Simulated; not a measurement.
# Single-point calculation, with input and output: Ba2ZrS4

The run: single-point calculation of Ba2ZrS4 (7 atoms in the cell). Method and program: DFT, PBE, plane waves, PAW, no spin polarisation.

The structure was built on a prototype by a generator; it need not be a known phase. Figures and captions count atoms from 1; the log counts them from 0 in places.

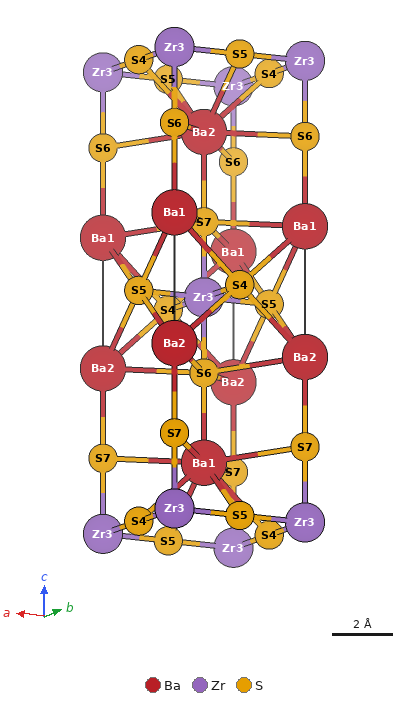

The input geometry (ball-and-stick view of the cell 2 times as large as that of the calculation, set on its symmetry axes, seen at an oblique angle; atoms are numbered from 1 in the order of the input).

## Input file
```yaml
crystal:
  lattice:
    - [-2.5008133763, 2.5008133763, 7.9076539134]
    - [2.5008133763, -2.5008133763, 7.9076539134]
    - [2.5008133763, 2.5008133763, -7.9076539134]
  atoms:
    - { symbol: Ba, position: [0.6415857998, 0.6415857998, 0.0] }
    - { symbol: Ba, position: [0.3584142002, 0.3584142002, 0.0] }
    - { symbol: Zr, position: [0.0, 0.0, 0.0] }
    - { symbol: S, position: [0.5, 0.0, 0.5] }
    - { symbol: S, position: [0.0, 0.5, 0.5] }
    - { symbol: S, position: [0.8362442342, 0.8362442342, 0.0] }
    - { symbol: S, position: [0.1637557658, 0.1637557658, 0.0] }
basis:
  ecutwfc: 240.0
kpoints:
  mp_grid: { grid: [8, 8, 8] }
  band_path:
    path:
      - [[0.0, 0.0, 0.0], [0.0, 0.0, 0.5], [0.25, 0.25, 0.25], [0.0, 0.5, 0.0], [0.0, 0.0, 0.0], [0.5, 0.5, -0.5], [0.27500387, 0.72499613, -0.27500387]]
      - [[-0.27500387, 0.27500387, 0.27500387], [0.0, 0.0, 0.0]]
      - [[0.0, 0.0, 0.5], [-0.05000774, 0.05000774, 0.5]]
      - [[0.5, 0.5, -0.05000774], [0.5, 0.5, -0.5]]
    npoints: 14
hamiltonian:
  xc: pbe
scf:
  occupations: { method: fixed }
  n_extra_bands: 17
output:
  forces: true
  stress: true
  eigenvalues: true
  populations: true
  dos: { projected: true, de: 0.02, nscf_kmesh: { grid: [12, 12, 12] } }
  bader: true
  write_density: true
  write_potential: true
  elf: true
  volumetric_format: npy
```

Machine: 1 thread of Intel Xeon (Granite Rapids), 64 GiB of memory available, shared host.

Launched with:
```bash
dft run input.yaml --threads 1 --pin off --max-ram 2560MiB --backend cpu --events-out ev --progress --plain --runs-dir out
```

## What the program printed
```
Warning: basis.ecutwfc = 240 eV is below the records' recommended 420 eV, and the density's cutoff is lower with it unless basis.ecutrho_ratio is high enough to keep the records' density cutoff: compare with a run at a higher cutoff
basis.fft_grid_basis auto: the FFT boxes are laid along the combinations [[1, -1, 0], [0, 1, 0], [1, 0, 1]] of the cell's own vectors, 7.073, 8.663 and 5.002 Å long. The dense box has 36×45×27 points. Along the cell's own vectors, as sized, it would have 45×45×45, 2.08 times as many. Of the 16 symmetry operations that the crystal satisfies within crystal.symmetry.tolerance (time reversal apart; of a slab, those that keep its plane) the dense box along the cell's own vectors carries 16, and the one as laid loses 14 of those. basis.fft_grid_basis: typed keeps the cell's own vectors: state it where this run's energies or levels are differenced outside the engine with another run's, or held beside a run that keeps those vectors. Those combinations have planes normal to reciprocal vector 3, as the cell's own vectors have. Each planar average written beside output.write_density, output.write_potential has a row for each plane of the box: 27. The volumetric files lie along those combinations, not along the cell's own vectors: a cube or XSF file states them, and fields.json those of NumPy files.
scf.n_extra_bands = 17 over 28 filled bands (N_el = 56.0): the run solves 45 bands
Engine: dft, x86_64-unknown-linux-gnu
Pseudopotentials: kind: paw
Pseudopotential: Ba, paw, valence charge 10, recommended cutoff 420 eV (normal), Ba.paw
Pseudopotential: Zr, paw, valence charge 12, recommended cutoff 420 eV (normal), Zr.paw
Pseudopotential: S, paw, valence charge 6, recommended cutoff 420 eV (normal), S.paw
Functional definition: PBE
  parameter kappa = 0.804
  parameter beta = 0.06672455060314922
  exchange = pbe_x(kappa = kappa, mu = beta*pi^2/3)
  correlation = pbe_c(beta = beta)
Crystal: 7 atoms, lattice volume = 197.820 Å³
Basis set: ecut = 240 eV, 1647 PW (Γ), FFT grids on a1−a2, a2, a1+a3, exchange–correlation on 72×90×54 points (8 copies of the dense FFT grid, shifted against one another)
Bands: 45, of which v1, the nominal top of the filled ones, is band 28 counted from 1 (27 counted from 0)
Symmetry: 16 space group operations
Space group: I4/mmm (ITA 139), of the structure as read, at distance tolerance 5.8e-5 Å
k-points: 59 of 512
Non-local potential: Ba, projectors of the file, l = 0: 3, l = 1: 2, l = 2: 2, l = 3: 2
Non-local potential: Zr, projectors of the file, l = 0: 3, l = 1: 2, l = 2: 2, l = 3: 2
Non-local potential: S, projectors of the file, l = 0: 2, l = 1: 2, l = 2: 2
PAW form: soft (Blöchl's): semilocal exchange-correlation on the pseudo side does not see the compensation charge
PAW one-centre angular grid: Ba, 194 points (default); XC on 64 Gauss nodes
PAW one-centre angular grid: Zr, 590 points (default); XC on 64 Gauss nodes
PAW one-centre angular grid: S, 110 points (default); XC on 64 Gauss nodes
Initial density: superposition of atomic densities (neutral atoms: chi_scale 0, normalization atom), corrected by the library's trained network
Initial wavefunctions: pseudopotential atomic-orbital guess
Functional: x = pbe(κ = 0.804, μ = 0.2195149727645171), c = pbe(β = 0.06672455060314922)
SCF iter   1: F=—  HF=-19703.827145 eV  |F-HF|=—  |Δ(HF+E_count)|=         —  Δρ=5.24e-3  dr2=1.87e-2  ethr=1.77e-3  ⟨swp⟩=5.0  Hψ=10007  notcnv=0  defer=812
preconditioner: auto → Resta (q_TF=auto, 2.211 Å⁻¹)  ε∞=3.4  [insulator: Δε(μ)=0.664 eV  Ē_g=11.292 eV  n_scr=32 (ndim 8)  ℏωp=17.5 eV  f_vac=0.020  ε∞_Penn≈3.4]
SCF iter   2: F=—  HF=-19703.829183 eV  |F-HF|=—  |Δ(HF+E_count)|=   2.04e-3  Δρ=2.60e-3  dr2=3.00e-3  ethr=3.34e-5  ⟨swp⟩=2.1  Hψ=4760  notcnv=0  defer=877
SCF iter   3: F=—  HF=-19703.831073 eV  |F-HF|=—  |Δ(HF+E_count)|=   1.89e-3  Δρ=6.37e-4  dr2=5.38e-4  ethr=5.36e-6  ⟨swp⟩=2.0  Hψ=3762  notcnv=0  defer=880
SCF iter   4: F=—  HF=-19703.831164 eV  |F-HF|=—  |Δ(HF+E_count)|=   9.02e-5  Δρ=1.07e-4  dr2=1.41e-5  ethr=9.61e-7  ⟨swp⟩=2.0  Hψ=3762  notcnv=0  defer=871
SCF iter   5: F=—  HF=-19703.831199 eV  |F-HF|=—  |Δ(HF+E_count)|=   3.54e-5  Δρ=2.33e-5  dr2=1.46e-6  ethr=2.52e-8  ⟨swp⟩=2.0  Hψ=3625  notcnv=0  defer=685
SCF iter   6: F=—  HF=-19703.831200 eV  |F-HF|=—  |Δ(HF+E_count)|=   7.76e-7  Δρ=7.00e-6  dr2=1.87e-7  ethr=2.60e-9  ⟨swp⟩=2.0  Hψ=2825  notcnv=0  defer=686
SCF iter   7: F=-19703.831200 eV  HF=-19703.831200 eV  |F-HF|=8.00e-9  |Δ(HF+E_count)|=   1.92e-7  Δρ=2.58e-6  dr2=2.62e-8  ethr=1.79e-10  ⟨swp⟩=17.1  Hψ=21205  notcnv=0
SCF 1 converged in 7 iterations: F = -19703.831200 eV  dr2 = 2.62e-8
  greatest PAW one-centre occupation: 1.008 electrons in one spin orbital (limit 2), on the Zr atom at site 2 (counted from 0), in its partial waves of l = 0
```

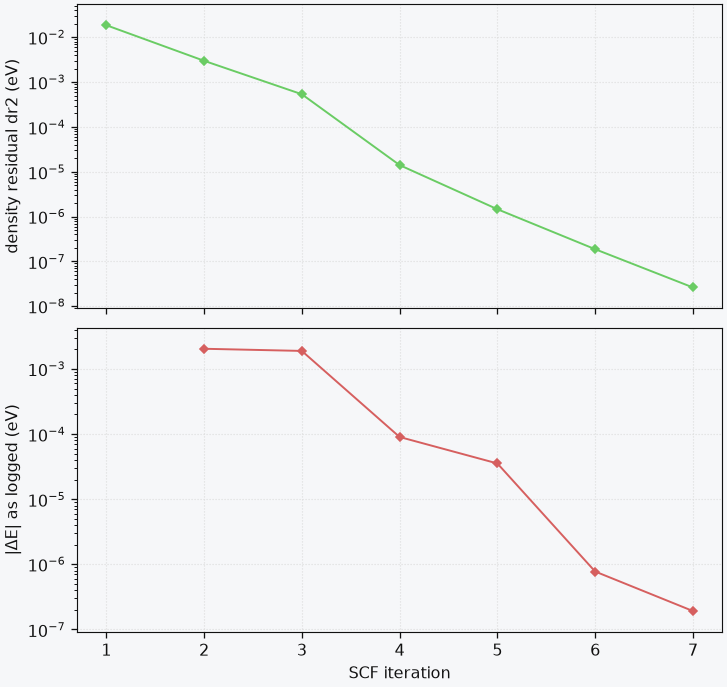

Convergence of the self-consistent field: density residual dr2 and size of the energy change against the SCF iteration. The residual falls at every step.

```
NSCF: frozen V_eff on 130 k-points
NSCF: frozen V_eff on 163 k-points
SCF converged after 7 iterations
Free energy (F): -19703.831200 eV
Harris-Foulkes:  -19703.831200 eV  (|F-HF|=8.00e-9)
Internal energy: -19703.831200 eV  (E = F + TS)
E sigma→0 (E₀):  -19703.831200 eV
Fermi energy:    6.639182 eV
--- Per-component energies (eV) ---
  E_band       = -270.388249
  E_kinetic    = 1095.951233
  E_local      = -2323.971325  (includes V_loc(G=0)·N_el)
  E_nonlocal   = 305.605383
  E_hartree    = 819.448432
  E_xc         = -889.327005
  E_vxc        = -815.896014  (∫ρ·V_xc dr)
  E_paw        = -15806.322075  (= ΣΔE_a)
  E_vpaw       = -170.977537  (= ΣTr[D̂ρ^β])
  E_aug_tail   = 0.000178  (compensation charges beyond the density's cutoff)
  E_ewald      = -2905.216022
  E_smearing   = -0.000000  (= −TS)
  E_closure    = 0.000000  (closes the sum)
  Σ components = -19703.831200   (vs F -19703.831200, Δ=0.00e0)
--- Forces (eV/Å), atoms counted from 1 ---
  atom   1  Ba     0.00000000    -0.00000000    -0.00009051
  atom   2  Ba     0.00000000    -0.00000000     0.00009051
  atom   3  Zr     0.00000000     0.00000000     0.00000000
  atom   4  S     -0.00000000     0.00000000     0.00000000
  atom   5  S      0.00000000    -0.00000000     0.00000000
  atom   6  S     -0.00000000    -0.00000000     0.00019360
  atom   7  S     -0.00000000    -0.00000000    -0.00019360
  max |Σ_I F_I| component: 3.04e-18 eV/Å
--- Stress (GPa, compression-positive) ---
        0.001365       0.000000       0.000000
        0.000000       0.001365       0.000000
        0.000000      -0.000000      -0.003375
  P = ⅓ Tr σ = -0.0002 GPa (-0.002 kbar)
--- Band table (eV; the first three rows and the last of 59) ---
  k-point 0: bands = ["-42.3163", "-20.3785", "-20.3785", "-20.2180", "-20.0719", "-20.0487", "-6.2122", "-5.3361", "-5.2489", "-5.2489", "-5.2343", "-5.2343", "-5.0890", "-4.8838", "-3.7101", "-3.6632", "3.8442", "3.8442", "4.0847", "4.2187", "4.9883", "5.3499", "5.3499", "5.6997", "5.6997", "6.4679", "6.4679", "6.4894", "7.2564", "8.2450", "8.2450", "9.4812", "9.7036", "10.0571", "10.4930", "10.6616", "11.4045", "11.5577", "11.6041", "11.8564", "11.8564", "12.1857", "13.4485", "13.4485", "13.7223"]
  k-point 1: bands = ["-42.3167", "-20.3871", "-20.3824", "-20.2158", "-20.0699", "-20.0510", "-6.1295", "-5.4564", "-5.4083", "-5.3502", "-5.2661", "-5.2191", "-4.8325", "-4.7372", "-3.6702", "-3.6483", "3.5004", "3.8302", "3.9122", "4.3208", "4.5893", "4.9766", "5.3744", "5.5581", "5.7243", "5.9938", "6.2708", "6.4838", "7.9313", "8.3010", "8.4908", "10.0388", "10.1432", "10.4432", "10.8417", "11.0813", "11.5468", "11.7875", "11.8882", "11.9775", "12.1478", "12.7959", "12.8100", "13.3162", "14.0638"]
  k-point 2: bands = ["-42.3177", "-20.3966", "-20.3941", "-20.2167", "-20.0668", "-20.0564", "-5.9254", "-5.6044", "-5.5068", "-5.4719", "-5.3073", "-5.2152", "-4.5700", "-4.5128", "-3.7227", "-3.5894", "2.9285", "3.5647", "3.7216", "3.8265", "4.1959", "4.4304", "5.4411", "5.4746", "5.6121", "5.9132", "6.0687", "6.4430", "8.7868", "8.8981", "9.0941", "10.7599", "10.9440", "11.3844", "11.4261", "11.5103", "11.5666", "12.2568", "12.3662", "12.3726", "12.8578", "12.8697", "13.3202", "13.4664", "14.0039"]
  k-point 58: bands = ["-42.3173", "-20.3802", "-20.3802", "-20.2238", "-20.0674", "-20.0571", "-6.2496", "-5.4908", "-5.2787", "-5.2787", "-5.2046", "-5.2046", "-4.8844", "-4.6618", "-3.9260", "-3.7419", "3.8711", "3.8711", "4.3188", "4.5228", "5.0114", "5.4660", "5.4660", "5.4720", "5.4720", "5.7442", "6.3361", "6.3361", "7.2572", "8.8205", "8.8205", "9.2325", "9.9903", "10.2599", "10.6778", "10.8910", "11.0401", "11.5194", "11.7948", "11.9856", "12.0255", "12.0255", "12.1400", "12.1400", "13.5278"]
--- Löwdin populations: 7 sites ---
  site symbol       q [e]
     0     Ba      8.3445
     1     Ba      8.3445
     2     Zr     11.3432
     3      S      6.6890
     4      S      6.6890
     5      S      6.9809
     6      S      6.9809
  spilling = 0.011214 (of n_electrons = 56.000000)
--- Bader charges: 7 sites ---
  site symbol  charge [e]  shift [e]
     0     Ba      1.4912     0.0000
     1     Ba      1.4912     0.0000
     2     Zr      2.1003     0.0011
     3      S     -1.2392     0.0004
     4      S     -1.2393     0.0004
     5      S     -1.3021     0.0002
     6      S     -1.3021     0.0002
  estimated error of the sums over rays = 5.5e-4 e
```

## Results in brief

| quantity | value |
| --- | --- |
| outcome | converged |
| space group (tolerance 0.01 Å) | I4/mmm (139) |
| electrons treated | 56 |
| free energy | −19703.8312 eV |
| Fermi energy | 6.639 eV |
| gap on the k-point mesh | 0.62 eV |
| gap on the band path | 0.61 eV |
| pressure | 0.00 GPa |
| largest force (length of the vector) | under 0.001 eV/Å |
| wall time | 66 s |
| peak memory | 0.65 GiB |

These settings are looser than, or depart from, a standard set-up, so the numbers are not reference values for this system. The program warns: the cutoff is below the recommended one.
